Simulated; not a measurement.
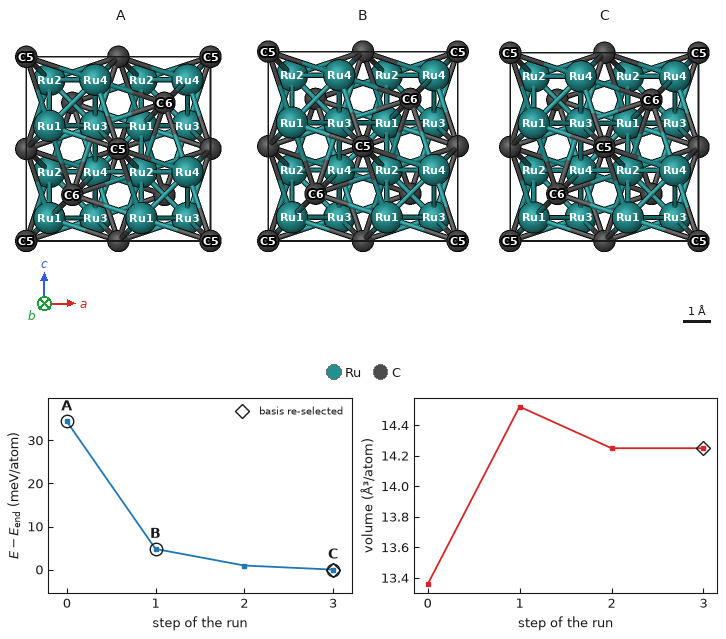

Frames of a relaxation of crystalline Ru2C (a generated structure, set up in Fd-3m) (coarse preliminary run), marked on the history of the run. Style: ball-and-stick. Shown: the conventional cell (4 times the calculation's cell), along the b axis. Lengths and directions refer to the drawn axes.

Computed with DFT PBE, scalar-relativistic, plane waves, PAW.

The input:
```yaml
crystal:
  lattice:
    - [0.0, 3.4219967, 3.4219967]
    - [3.4219967, 0.0, 3.4219967]
    - [3.4219967, 3.4219967, 0.0]
  atoms:
    - { symbol: Ru, position: [0.625, 0.625, 0.625] }
    - { symbol: Ru, position: [0.125, 0.625, 0.625] }
    - { symbol: Ru, position: [0.625, 0.625, 0.125] }
    - { symbol: Ru, position: [0.625, 0.125, 0.625] }
    - { symbol: C, position: [0.0, 0.0, 0.0] }
    - { symbol: C, position: [0.25, 0.25, 0.25] }
basis:
  ecutwfc: 420
kpoints:
  mp_grid: { grid: [4, 4, 4] }
hamiltonian:
  xc: pbe
scf:
  occupations: { method: gaussian, width: 0.1 }
  lower_state_search: "off"
output:
  forces: true
  stress: true
  eigenvalues: true
relax:
  adjacent_minimum: "off"
  f_tol: 0.04
  max_steps: 70
  cell: { stress_tol: 0.4 }
```

Run as
```bash
dft run input.yaml --threads 1 --pin off --max-ram 2048MiB --backend cpu --events-out ev --progress --plain --runs-dir out
```

Question: Describe the path.

Answer: No atom moves by more than 0.005 Å relative to the cell. The drawn cell changes as follows: a = b = c 6.844 → 6.993 Å (+2.2 %); the volume changes by +6.7 %. Near-neighbour distances that change, for instance: Ru1–C5 2.837 → 2.899 Å, Ru1–Ru2 2.420 → 2.472 Å. The space group stays Fd-3m (No. 227). Over 2 accepted moves (3 points after the start) the energy falls by 34.4 meV per atom. All forces vanish by symmetry, so only the cell relaxes. The pressure goes from 13.44 to −0.34 GPa. The SCF was repeated once at an unchanged geometry on a basis and grid sized afresh for the cell, which shifted the energy by 1.0 meV per atom at most. From step 0 to 1: volume +8.7 %, energy −29.6 meV per atom. From step 1 to 3: volume −1.9 %, energy −4.8 meV per atom.

Cost: the PBE cell relaxation behind this (6 atoms in its input) took 8.2 s of wall time on one thread of Arm Neoverse V1, with a peak memory of 0.34 GiB. The host was shared, so the time is rough. The program was a development build.
